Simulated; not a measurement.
**What a change does: single-point calculation on C2HF2**

System: C2HF2, multiplicity 2, SMILES [CH]=C(F)F.
Method of run A: UKS PBE0-D4/def2-TZVPP.

The geometry comes from this level: PBE0-D4/def2-TZVP. Text and figures count atoms from 1; the logs count them from 0 in places.

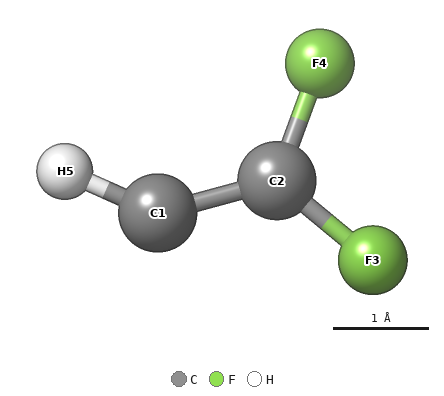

Fig. 1: The structure as given in the input (ball-and-stick view, seen on its broad side; atoms are numbered from 1 in the order of the input). Bond lengths as drawn: C–C 1.30 Å, C–F 1.31 to 1.32 Å and C–H 1.07 Å.

**The input, run A**
```yaml
crystal:
  periodic: [false, false, false]
  atoms:
    - {symbol: C, position_ang: [-0.028206, 0.912667, -0.014900]}
    - {symbol: C, position_ang: [0.163586, -0.366131, 0.124643]}
    - {symbol: F, position_ang: [1.043780, -0.911656, 0.932542]}
    - {symbol: F, position_ang: [-0.492629, -1.313154, -0.520272]}
    - {symbol: H, position_ang: [-0.636631, 1.604474, -0.563414]}
basis:
  gaussian: {orbitals: def2-TZVPP}
magnetization: {spin_polarized: true, initial_magnetization: 1}
hamiltonian: {xc: pbe0, dispersion: d4}
output: {orbitals: {seedname: orbitals}}
```

Hardware: 2 CPU threads, shared host.

**Output (run A)**
```
Functional definition: PBE0
  parameter a = 0.25
  parameter kappa = 0.804
  parameter beta = 0.06672455060314922
  exchange = (1 - a)*pbe_x(kappa = kappa, mu = beta*pi^2/3) + a*exact_x
  correlation = pbe_c(beta = beta)
731 factors; their error is unknown
mean field evaluation 1: about -7513.2910 eV, gradient 2.6e1 eV
mean field evaluation 2: about -7512.8917 eV, gradient 2.6e1 eV
mean field evaluation 4: about -7516.0688 eV, gradient 1.3e0 eV
mean field evaluation 8: about -7516.0798 eV, gradient 1.1e-1 eV
mean field evaluation 16: about -7516.1087 eV, gradient 4.3e-4 eV
mean field -7516.10870264 eV, -276.2119002207 hartree, gradient 8.3e-5 eV, S^2 0.761952; 0 other end points of the search recorded, 0 dependent functions left out
reference -7516.10872187 eV, -276.2119009274 hartree; 16, 15 occupied and 122, 123 virtual orbitals, 731 factors
Total energy: -7516.15561524 eV, -276.2136242268 hartree
```

Run B used a changed input.

**The two runs side by side**

```csv
quantity,run A,run B
outcome,converged,converged
total energy (hartree),−276.213624,−275.883251
HOMO (eV),−7.83,−7.72
LUMO (eV),−3.05,−2.88
⟨S²⟩,0.762,0.762
basis functions,138,61
wall time (shared host),3.2 s,1.6 s
```

What was changed in the input?

The change (lines with − go, lines with + come):
```diff
-  gaussian: {orbitals: def2-TZVPP}
+  gaussian: {orbitals: def2-SVP}
```

The total energy of run B is 207.3 kcal/mol higher, which measures the change of settings and not a stability. The HOMO goes from −7.83 to −7.72 eV. The LUMO goes from −3.05 to −2.88 eV. The basis functions go from 138 to 61.

**Output (run B)**
```
Functional definition: PBE0
  parameter a = 0.25
  parameter kappa = 0.804
  parameter beta = 0.06672455060314922
  exchange = (1 - a)*pbe_x(kappa = kappa, mu = beta*pi^2/3) + a*exact_x
  correlation = pbe_c(beta = beta)
605 factors; integrals over basis functions are off by at most 9.4e-4 eV
mean field evaluation 1: about -7504.6401 eV, gradient 2.3e1 eV
mean field evaluation 2: about -7503.7867 eV, gradient 2.6e1 eV
mean field evaluation 4: about -7506.9331 eV, gradient 1.0e0 eV
mean field evaluation 8: about -7507.1173 eV, gradient 2.2e-1 eV
mean field evaluation 16: about -7507.1188 eV, gradient 1.4e-3 eV
mean field -7507.11880692 eV, -275.8815276464 hartree, gradient 6.4e-5 eV, S^2 0.762378; 0 other end points of the search recorded, 0 dependent functions left out
reference -7507.11881939 eV, -275.8815281049 hartree; 16, 15 occupied and 45, 46 virtual orbitals, 605 factors
Total energy: -7507.16571276 eV, -275.8832514042 hartree
```
